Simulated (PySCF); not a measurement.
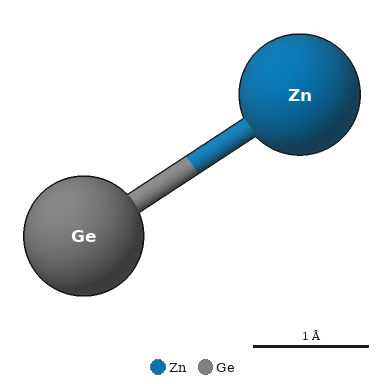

A diatomic species, drawn at its r2SCAN/3-21G (UKS) bond length. State: neutral, triplet. Singly occupied orbitals: π↑↑. Program: PySCF 2.14.0; non-relativistic.

Give the equilibrium distance, the harmonic wavenumber and the dissociation energy to ground-configuration atoms with LDA/3-21G (UKS); PBE0/3-21G (UKS); r2SCAN/3-21G (UKS).

The species is GeZn.

| level | r_e (Å) | ω_e (cm⁻¹) | D_e (eV) |
| --- | --- | --- | --- |
| LDA/3-21G (UKS) | 2.183 | 280 | 2.57 |
| PBE0/3-21G (UKS) | 2.326 | 211 | 1.58 |
| r2SCAN/3-21G (UKS) | 2.273 | 242 | 1.99 |
